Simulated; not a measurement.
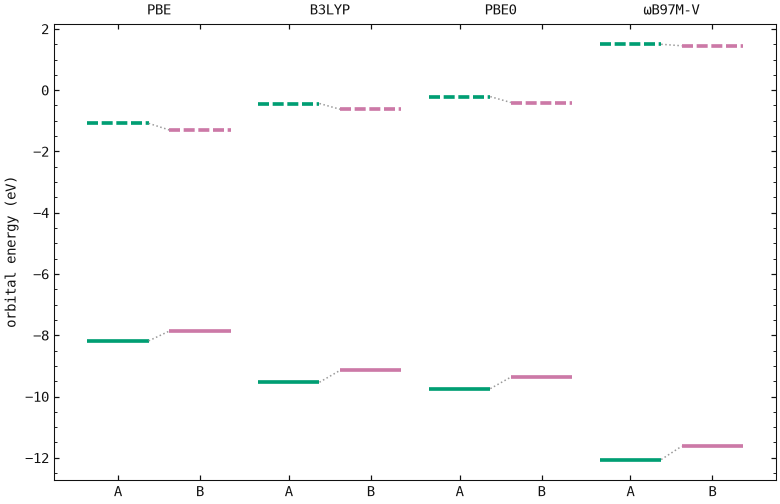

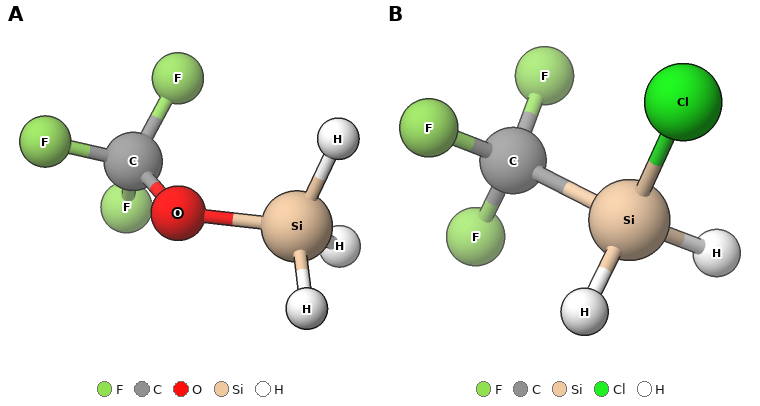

One change: A, CH₃F₃OSi (SMILES FC(F)(F)O[SiH3]), becomes B, CH₂ClF₃Si (SMILES FC(F)(F)[SiH2]Cl). SiH₃O (bound through O) on C is replaced by SiH₂Cl (bound through Si). HOMO (solid) and LUMO (dashed) computed in def2-TZVPP at PBE0-D4/def2-TZVP geometries, both minima by their frequencies, gas phase. Empty levels above zero depend strongly on the basis.

Q: What does the change do to HOMO and LUMO?

A: PBE: the HOMO rises by 0.32 eV, the LUMO falls by 0.21 eV, and the separation goes from 7.10 to 6.57 eV. B3LYP: the HOMO rises by 0.39 eV, the LUMO falls by 0.19 eV, and the separation goes from 9.10 to 8.53 eV. PBE0: the HOMO rises by 0.38 eV, the LUMO falls by 0.19 eV, and the separation goes from 9.53 to 8.96 eV. ωB97M-V: the HOMO rises by 0.43 eV, the LUMO falls by 0.05 eV, and the separation goes from 13.55 to 13.07 eV.

Q: Do the functionals agree on the effect?

A: They agree on the direction for both levels; the HOMO shift lies between 0.32 and 0.43 eV and the LUMO shift between −0.21 and −0.05 eV, while the separations themselves differ by up to 6.5 eV between functionals.
